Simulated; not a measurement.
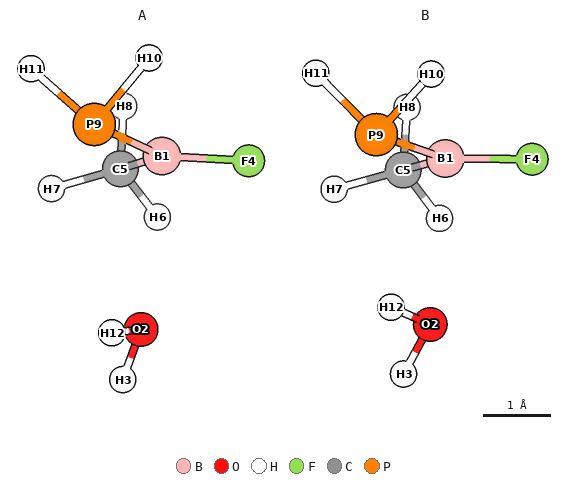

Two geometries of CH7BFOP, drawn at one scale. One is the start of a relaxation, the other its converged end. The picture is a ball-and-stick view, seen from a free direction.

Theory: RHF/6-31G* in the program. (no spin polarisation; force threshold 0.03 eV/Å; at most 50 steps)

**Which geometry has the lower energy?**

Structure A is the relaxed one. The run was meant to prepare an end point of a later path (reaction) calculation, from a guessed geometry; whether the relaxed structure still is that end point isn't judged here. The largest move after the best rigid fit is that of H12, 0.40 Å. By element the largest moves are H 0.40 Å, P 0.16 Å, O 0.13 Å, F 0.05 Å, B 0.05 Å, C 0.03 Å. Near-neighbour distances that change, for instance: B1–P9 1.929 → 1.955 Å, O2–H12 0.971 → 0.949 Å. The energy falls by 6.78 kJ/mol in 8 accepted moves (9 points after the start). Largest force component: 1.2 eV/Å at the start, 0.021 eV/Å at the end. The line search rejected the trial step at point 2 of the run, counted from 0. Cost: 30 s on 1 thread of Arm Neoverse V2, with other jobs on the host, peak memory 0.17 GiB.

Limits of the set-up: the start holds two separate molecules, 2.6 Å apart at their closest, whose relative position is a soft coordinate and is computed without a dispersion correction; Hartree-Fock leaves out electron correlation.
